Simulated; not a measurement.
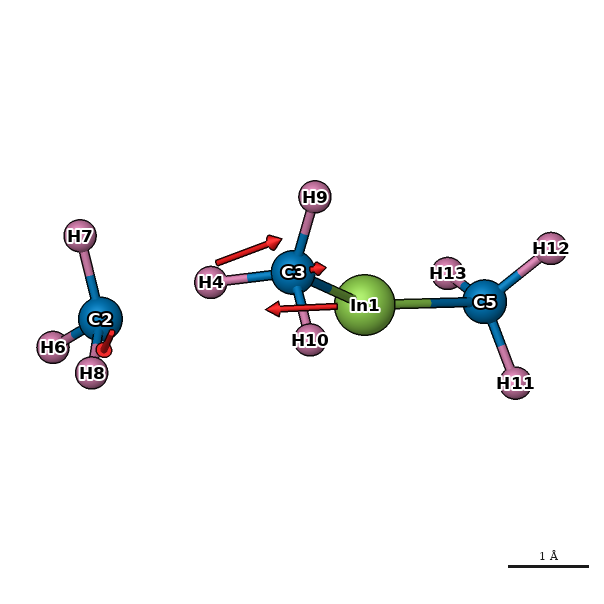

Arrows show the forces on the atoms, 0.6 Å of arrow for 1 eV/Å; forces under a tenth of the largest aren't drawn. Level of theory: PBE0-D4/def2-SVP.

Q: On which atom is the force largest, and how large is it?

A: On H4: 1.73 eV/Å.

List the force components in the frame of the picture (x right, y up, z towards the viewer), in eV/Å.

| atom | Fx | Fy | Fz |
| --- | --- | --- | --- |
| In1 | −1.52 | −0.07 | 0.28 |
| C2 | −0.21 | −0.47 | −1.34 |
| C3 | 0.34 | 0.05 | 0.19 |
| H4 | 1.37 | 0.51 | 0.92 |
| C5 | 0.01 | 0.00 | −0.01 |
| H6 | 0.00 | 0.00 | −0.01 |
| H7 | 0.01 | 0.00 | 0.00 |
| H8 | 0.01 | −0.01 | 0.00 |
| H9 | 0.00 | −0.01 | −0.02 |
| H10 | 0.00 | 0.00 | −0.02 |
| H11 | −0.01 | 0.00 | 0.01 |
| H12 | 0.00 | 0.00 | 0.00 |
| H13 | 0.00 | 0.00 | 0.00 |

The PBE0-D4/def2-SVP run behind this (13 atoms in its input) took 67 s of wall time on 8 threads of Arm Neoverse V1. The host was shared with other jobs. The program was a development build.
